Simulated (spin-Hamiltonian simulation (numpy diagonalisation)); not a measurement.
# Zero-field µSR signal of a muon near ¹H

Without an applied field, a muon's spin precesses in the fields of nearby nuclear moments. The curve is computed for a muon at rest with two ¹H nuclei on opposite sides, both 1.16 Å away, averaged over a powder.

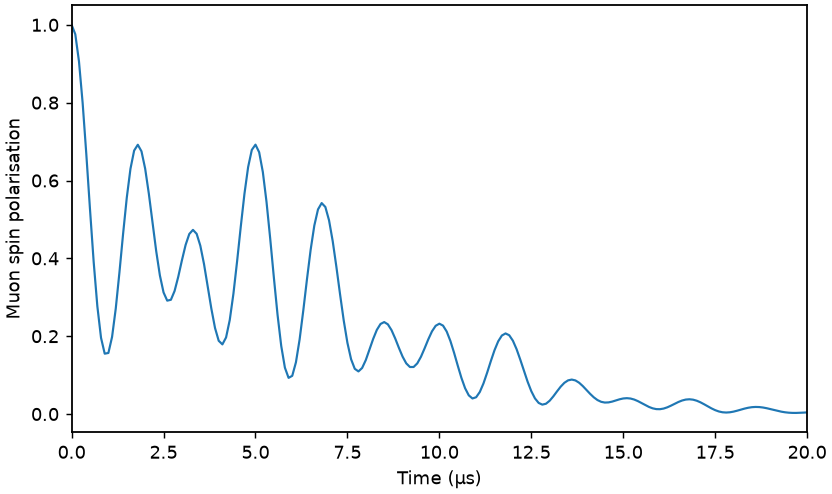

The polarisation first falls to 0.16 at 0.9 µs. Several frequencies overlap in the signal; the strongest parts are near 0.59 and 0.42 MHz. They scale with the dipolar frequency (μ₀/4π) h γ_μ γ_n / r³, 0.248 MHz for the ¹H nuclei, and so with 1/r³: with all distances 1 % longer the oscillation would be about 3 % slower. For this arrangement of nuclei a share of 0.49 doesn't oscillate. The whole curve is multiplied by a slow Gaussian damping (0.15 µs⁻¹) that stands for all other nuclei, so it tends to zero at long times.
